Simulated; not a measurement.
# Simulated STM of Pd(100)-p(2x2)-Ge surface alloy, part 2 of 3

Wanted: filled- and empty-state images of Pd(100)-p(2x2)-Ge surface alloy.

Plane-wave DFT, PBE, built-in PAW (the session's first sound run).

So far, work function, upper face (eV): step 2 (relaxing the slab) 4.92.

### 3. Band densities for the images

This step: plane-wave DFT, PBE, built-in PAW; Tersoff-Hamann images.

In the Tersoff-Hamann model the current follows the density of the states between the Fermi level and the bias, at the tip's place. That density is a faint tail, so the mesh is dense, empty bands are added and converged tightly, and narrow windows give the spectrum.

File input.yaml:

```yaml
crystal:
  lattice:
    - [5.5012907576, 0.0, 0.0]
    - [0.0, 5.5012907576, 0.0]
    - [0.0, 0.0, 23.135]
  atoms:
    - { symbol: Pd, position: [0.25, 0.25, 0.3674086881] }
    - { symbol: Pd, position: [0.25, 0.75, 0.3674086881] }
    - { symbol: Pd, position: [0.75, 0.25, 0.3674086881] }
    - { symbol: Pd, position: [0.75, 0.75, 0.3674086881] }
    - { symbol: Pd, position: [0.0, 0.0, 0.4514804409] }
    - { symbol: Pd, position: [0.0, 0.5, 0.4514804409] }
    - { symbol: Pd, position: [0.5, 0.0, 0.4514804409] }
    - { symbol: Pd, position: [0.5, 0.5, 0.4514804409] }
    - { symbol: Pd, position: [0.2497531529, 0.2497531529, 0.5393964876] }
    - { symbol: Pd, position: [0.2497531529, 0.7502468471, 0.5393964876] }
    - { symbol: Pd, position: [0.7502468471, 0.2497531529, 0.5393964876] }
    - { symbol: Pd, position: [0.7502468471, 0.7502468471, 0.5393964876] }
    - { symbol: Pd, position: [0.0, 0.0, 0.6271960125] }
    - { symbol: Pd, position: [0.0, 0.5, 0.6257696714] }
    - { symbol: Pd, position: [0.5, 0.0, 0.6257696714] }
    - { symbol: Ge, position: [0.5, 0.5, 0.6143505618] }
kpoints:
  mp_grid: { grid: [12, 12, 1] }
hamiltonian:
  xc: pbe
scf:
  occupations: { method: fermi_dirac, width: 0.05 }
  convergence: { dr2_threshold: 1.0e-09 }
  n_extra_bands: 31
efield:
  axis: 3
  dipole_correction: true
  ramp_position: 0.97
  ramp_width: 0.06
output:
  band_densities:
    - { e_range: [-0.3, 0] }
    - { e_range: [-1.0, 0] }
    - { e_range: [-2.0, 0] }
    - { e_range: [0, 0.3] }
    - { e_range: [0, 1.0] }
    - { e_range: [0, 2.0] }
    - { e_range: [-2.0, -1.8] }
    - { e_range: [-1.8, -1.6] }
    - { e_range: [-1.6, -1.4] }
    - { e_range: [-1.4, -1.2] }
    - { e_range: [-1.2, -1.0] }
    - { e_range: [-1.0, -0.8] }
    - { e_range: [-0.8, -0.6] }
    - { e_range: [-0.6, -0.4] }
    - { e_range: [-0.4, -0.2] }
    - { e_range: [-0.2, 0.0] }
    - { e_range: [0.0, 0.2] }
    - { e_range: [0.2, 0.4] }
    - { e_range: [0.4, 0.6] }
    - { e_range: [0.6, 0.8] }
    - { e_range: [0.8, 1.0] }
    - { e_range: [1.0, 1.2] }
    - { e_range: [1.2, 1.4] }
    - { e_range: [1.4, 1.6] }
    - { e_range: [1.6, 1.8] }
    - { e_range: [1.8, 2.0] }
  band_residual_tolerance: 0.0001
  dos: { projected: true, e_range: [-5, 4] }
  write_potential: true
  write_density: true
  volumetric_format: npy
```

Launch:

```bash
$ dft run input.yaml --threads 4 --pin off --max-ram 6144MiB --backend cpu --events-out ev --progress --plain --runs-dir out
```

Numbers of over 12 decimals in the logs are rounded to 6 here.

Log:

```text
[...]
Crystal: 16 atoms, lattice volume = 700.162 Å³
Basis set: ecut = 420 eV, 13609 PW (Γ)
Bands: 173, of which v1, the nominal top of the filled ones, is band 142 counted from 1 (141 counted from 0)
Symmetry: 8 space group operations
[...]
k-points: 28 of 144
[...]
SCF iter   1: F=—  HF=-108884.223005 eV  |F-HF|=—  |Δ(HF+E_count)|=         —  Δρ=1.22e-2  dr2=1.03e1  ethr=1.77e-3  p=0.098 e·Å  D=2.53e-2 V/Å  ΔV_dip=-0.59 eV  dr2_dipole=3.31e0  V_vac-E_F(+/−)=4.42/5.01 eV  ⟨swp⟩=7.5  Hψ=19916  notcnv=0  defer=241
[...]
SCF iter  16: F=-108884.010055 eV  HF=-108884.010055 eV  |F-HF|=2.91e-10  |Δ(HF+E_count)|=   1.35e-9  Δρ=1.57e-7  dr2=3.29e-10  ethr=1.00e-12  p=0.032 e·Å  D=8.19e-3 V/Å  ΔV_dip=-0.19 eV  dr2_dipole=1.01e-11  V_vac-E_F(+/−)=4.94/5.13 eV  ⟨swp⟩=20.3  Hψ=18557  notcnv=0
SCF 1 converged in 16 iterations: F = -108884.010055 eV  dr2 = 3.29e-10
[...]
SCF converged after 16 iterations
Free energy (F): -108884.010055 eV
[...]
Internal energy: -108883.736146 eV  (E = F + TS)
E sigma→0 (E₀):  -108883.873100 eV
Entropy (-TS):   -0.273909 eV (-17.119 meV/atom)
Fermi energy:    3.237336 eV
Dipole field:    D = 0.008195 V/Å  (p = 0.031709 e·Å, saw-weighted, corrected)
Work function:   Φ+ = 4.9416 eV   Φ− = 5.1312 eV
[...]
--- Band table (eV; the first three rows and the last of 28) ---
  k-point 0: bands = [... 138 lower, 3.3032, 3.3032, 3.4214, 3.5489, 3.6412, 3.8179, 3.8179, 3.8915, ... 27 higher]
  k-point 1: bands = [... 138 lower, 3.2023, 3.3135, 3.4770, 3.4856, 3.5694, 3.6170, 3.8237, 3.9117, ... 27 higher]
  k-point 2: bands = [... 138 lower, 3.1708, 3.2848, 3.3145, 3.3368, 3.4212, 3.6643, 3.7347, 4.0566, ... 27 higher]
  k-point 27: bands = [... 138 lower, 2.6670, 2.6670, 3.1023, 3.1023, 3.1641, 3.1920, 3.2192, 3.6608, ... 27 higher]
--- Band densities, each state counted as filled ---
  window                                       electrons  max residual (eV)  cut levels
  e_range: [-0.3, 0]                           12.000000             3.8e-6           0
  e_range: [-1, 0]                             37.208333             3.8e-6           0
  e_range: [-2, 0]                             69.500000             3.8e-6           0
  e_range: [0, 0.3]                             4.902778             1.4e-5           0
  e_range: [0, 1]                               8.944444             3.4e-5           0
  e_range: [0, 2]                              13.583333             3.8e-5           0
  e_range: [-2, -1.8]                           5.680556             1.5e-6           0
  e_range: [-1.8, -1.6]                         6.069444             1.4e-6           0
  e_range: [-1.6, -1.4]                         7.055556             1.5e-6           0
  e_range: [-1.4, -1.2]                         6.638889             1.5e-6           0
  e_range: [-1.2, -1]                           6.847222             1.3e-6           0
  e_range: [-1, -0.8]                           7.444444             1.5e-6           0
  e_range: [-0.8, -0.6]                         7.069444             1.4e-6           0
  e_range: [-0.6, -0.4]                         7.222222             1.4e-6           0
  e_range: [-0.4, -0.2]                         6.638889             1.4e-6           0
  e_range: [-0.2, 0]                            8.833333             3.8e-6           0
  e_range: [0, 0.2]                             4.069444             1.0e-5           0
  e_range: [0.2, 0.4]                           1.069444             1.4e-5           0
  e_range: [0.4, 0.6]                           1.472222             3.3e-5           0
  e_range: [0.6, 0.8]                           1.388889             3.4e-5           0
  e_range: [0.8, 1]                             0.944444             3.2e-5           0
  e_range: [1, 1.2]                             0.833333             3.8e-5           0
  e_range: [1.2, 1.4]                           0.861111             1.9e-5           0
  e_range: [1.4, 1.6]                           1.152778             2.4e-5           0
  e_range: [1.6, 1.8]                           0.791667             2.6e-5           0
  e_range: [1.8, 2]                             1.000000             1.9e-5           0
```

The job ended after 92 s (4 threads of Intel Xeon 6975P-C (Granite Rapids), shared host; peak memory 4.7 GiB).

This step gave:

```
energy at zero smearing        : -108883.8731 eV
work function, upper face      : 4.942 eV
work function, lower face      : 5.131 eV
dipole along the normal        : 0.03171 e·Å
decay constant at -0.3 V       : 1.213 Å⁻¹
decay constant at -1 V         : 1.250 Å⁻¹
decay constant at -2 V         : 1.275 Å⁻¹
decay constant at +0.3 V       : 1.149 Å⁻¹
decay constant at +1 V         : 1.109 Å⁻¹
decay constant at +2 V         : 1.009 Å⁻¹
step between the vacuum levels : -0.1896 eV
```

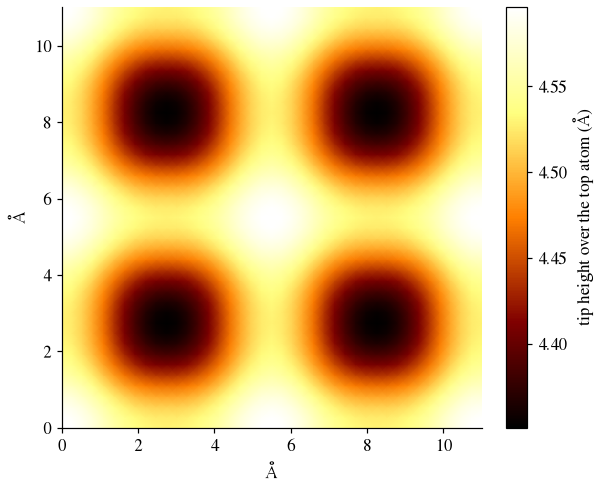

Tip height over the top atom over a1 and a2. Constant current at the density 2.056e-06 e/Å^3, sample bias +0.3 V. The cell is repeated, with its origin at the lower left corner.

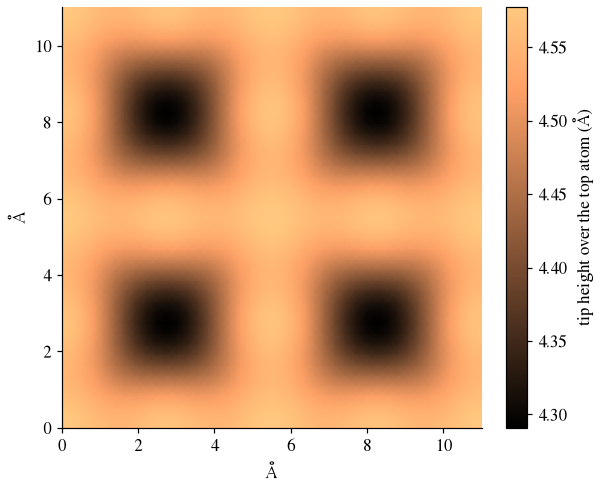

Tip height over the top atom over a1 and a2. Constant current at the density 2.597e-06 e/Å^3, sample bias -0.3 V. The cell is repeated, with its origin at the lower left corner.

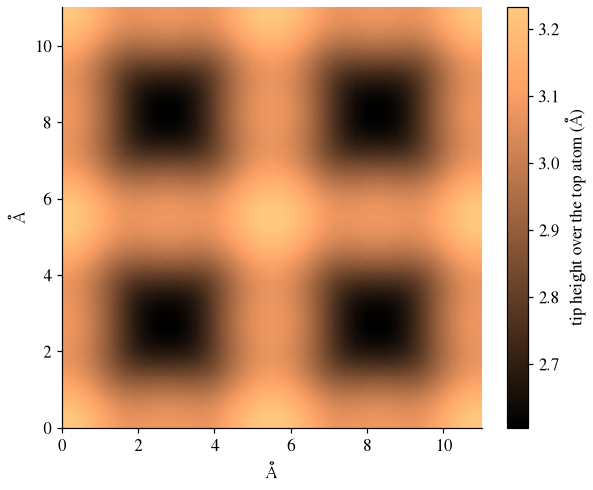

Tip height over the top atom over a1 and a2. Constant current at the density 2.894e-04 e/Å^3, sample bias -1 V. The cell is repeated, with its origin at the lower left corner.

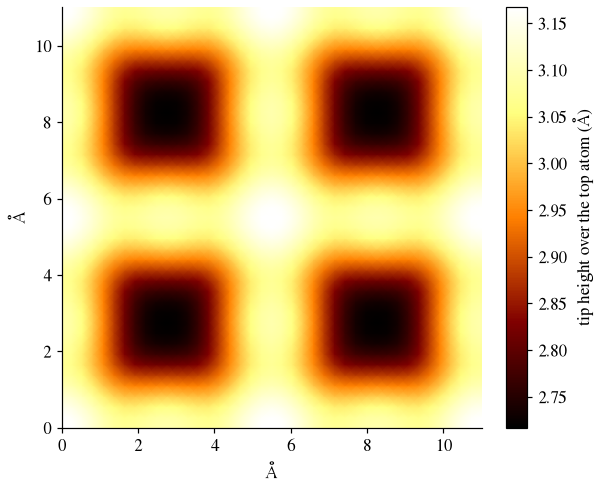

Tip height over the top atom over a1 and a2. Constant current at the density 4.153e-04 e/Å^3, sample bias -2 V. The cell is repeated, with its origin at the lower left corner.

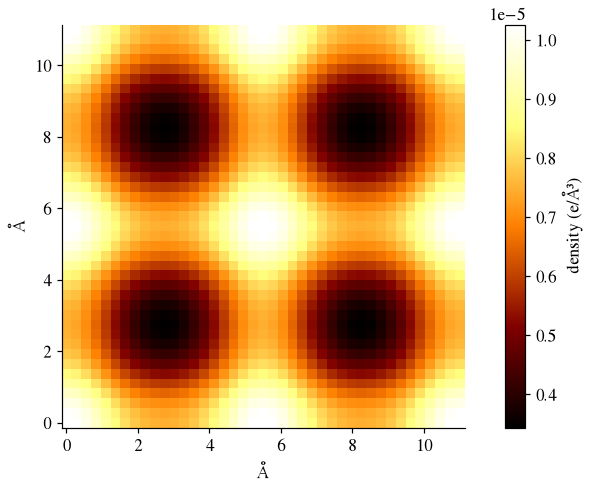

Density over a1 and a2. Constant height 4.5 Å over the top atom, sample bias -1 V. The cell is repeated, with its origin at the lower left corner.

Local density of states 4 A over the top atom against energy, zero at the Fermi level; values in e/(Å³ eV):

```csv
energy (eV),mean over the cell,over Ge (atom 16),over Pd (atom 13)
-1.90,3.3e-6,4.4e-6,2.2e-6
-1.70,4.4e-6,2.3e-6,7.1e-6
-1.50,4.8e-6,2.6e-6,5.3e-6
-1.30,7.7e-6,5.7e-6,6.9e-6
-1.10,2.3e-5,2.1e-5,1.6e-5
-0.90,1.4e-5,8.3e-6,1.9e-5
-0.70,2.1e-5,6.3e-6,4.6e-5
-0.50,3.0e-5,9.2e-6,5.6e-5
-0.30,2.3e-5,1.4e-5,3.1e-5
-0.10,3.2e-5,1.8e-5,4.1e-5
0.10,2.5e-5,1.7e-5,3.3e-5
0.30,1.3e-5,1.3e-5,1.3e-5
0.50,4.0e-5,3.6e-5,3.7e-5
0.70,4.4e-5,1.8e-5,6.5e-5
0.90,3.7e-5,4.6e-5,3.1e-5
1.10,2.7e-5,2.1e-5,4.2e-5
1.30,5.3e-5,3.9e-5,5.9e-5
1.50,8.1e-5,6.0e-5,7.8e-5
1.70,8.6e-5,5.3e-5,1.3e-4
1.90,1.5e-4,1.1e-4,1.9e-4
```

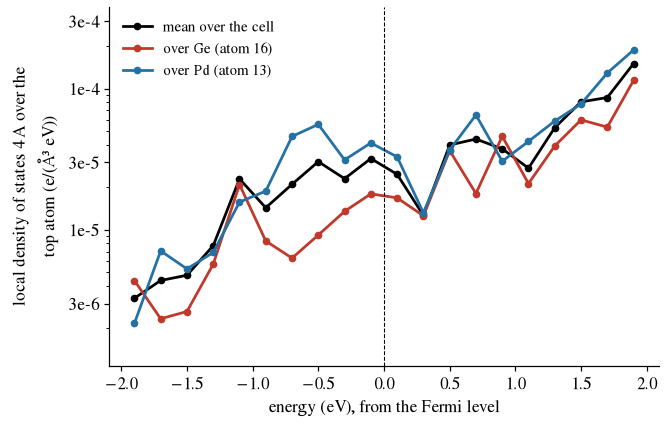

Local density of states 4 A over the top atom against energy.

States from 0 to 1 eV. Planar mean of the window's density against height over the top atom:

```csv
height over the top atom (Å),planar mean of the window's density (e/Å³)
1.50,0.00577
1.75,0.00363
2.00,0.00222
2.25,0.00134
2.50,8.0e-4
2.75,4.8e-4
3.00,2.8e-4
3.25,1.6e-4
3.50,9.6e-5
3.75,5.5e-5
4.00,3.2e-5
4.25,1.8e-5
4.50,1.0e-5
4.75,5.9e-6
5.00,3.3e-6
5.25,1.9e-6
5.50,1.1e-6
5.75,6.1e-7
6.00,3.5e-7
6.25,2.0e-7
6.50,1.1e-7
6.75,6.3e-8
7.00,3.6e-8
```

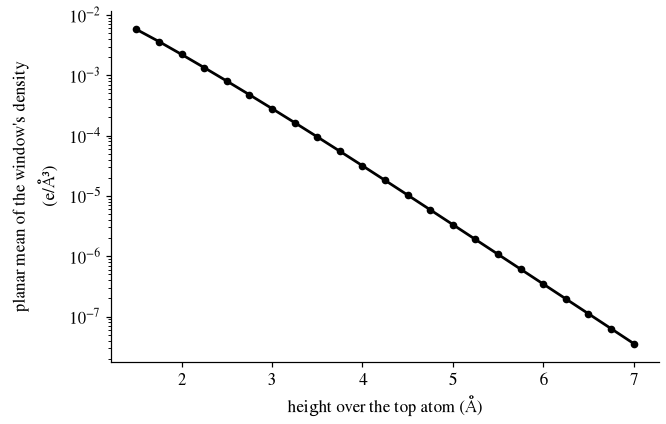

Planar mean of the window's density, plotted against height over the top atom.

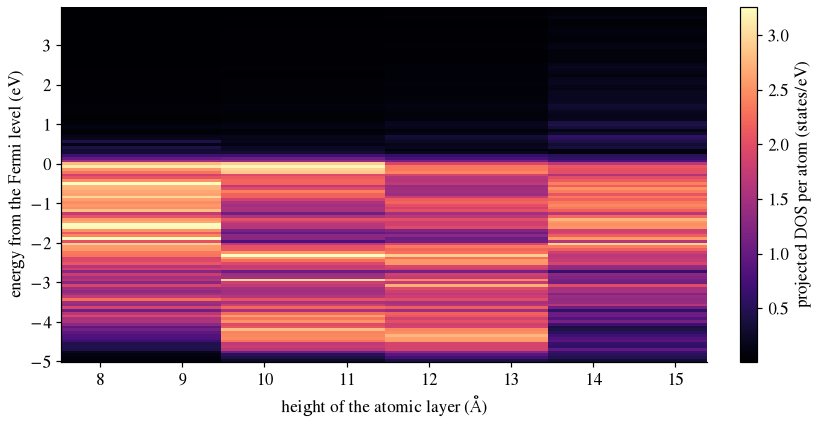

Projected DOS per atom over height of the atomic layer and energy from the Fermi level. Layers: Pd4 Pd4 Pd4 GePd3 from below.

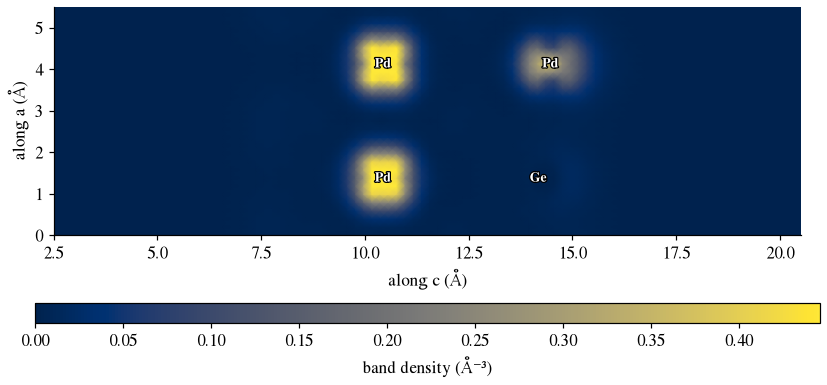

Band density in the ca plane at fractional y = 0.500, with atoms of Pd and Ge within 0.2 Å of it. The map starts off the cell's origin, so that atoms lie inside it. The far vacuum is left out of the map.

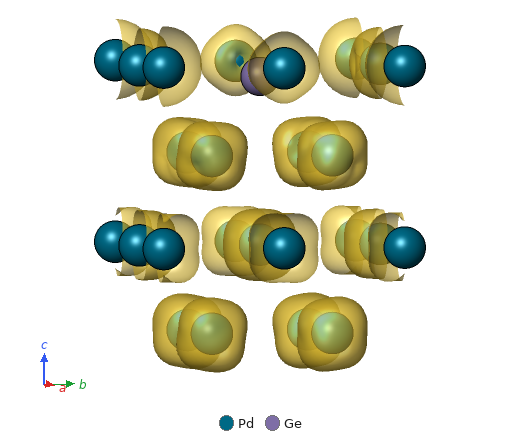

Surface of band density = 0.089 Å⁻³, which holds about 70 % of the integral of its size.

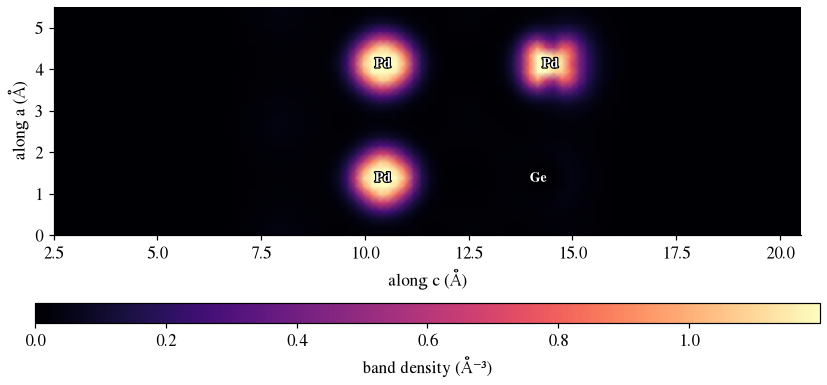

Band density in the ca plane at fractional y = 0.500, with atoms of Pd and Ge within 0.2 Å of it. The map starts off the cell's origin, so that atoms lie inside it. The far vacuum is left out of the map.

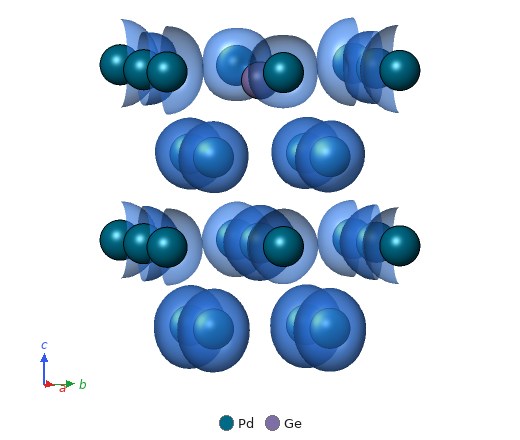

Surface of band density = 0.24 Å⁻³, which holds about 70 % of the integral of its size.

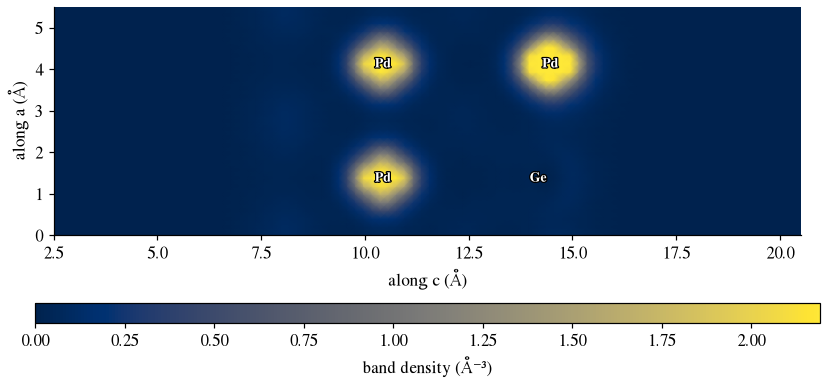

Band density in the ca plane at fractional y = 0.500, with atoms of Pd and Ge within 0.2 Å of it. The map starts off the cell's origin, so that atoms lie inside it. The far vacuum is left out of the map.

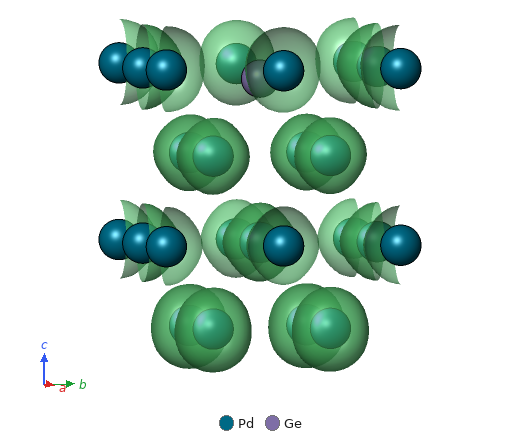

Surface of band density = 0.39 Å⁻³, which holds about 70 % of the integral of its size.

By hand: a state at energy E under a flat barrier decays with κ = 0.512 √(barrier in eV) Å⁻¹. For the window at +0.3 V the mean barrier is 4.94 − (+0.15) = 4.79 eV, so κ = 1.12 Å⁻¹ for states at the zone centre; the fit gives 1.15 Å⁻¹. It is larger, as for states with momentum along the surface, which decay faster.

Over the biases and setpoints the corrugation runs from 0.13 to 0.64 Å.

[end of part 2 of 3]

[Logs are printed without paths, hosts, clocks, repeated set-up lines and the standing remarks that a program may print on its own settings, such as how far it seeks lower states.]

[Hosts, paths, dates, database ids (printed as entryN), source tags and the programs' standing remarks are cut or masked in the printed files.]
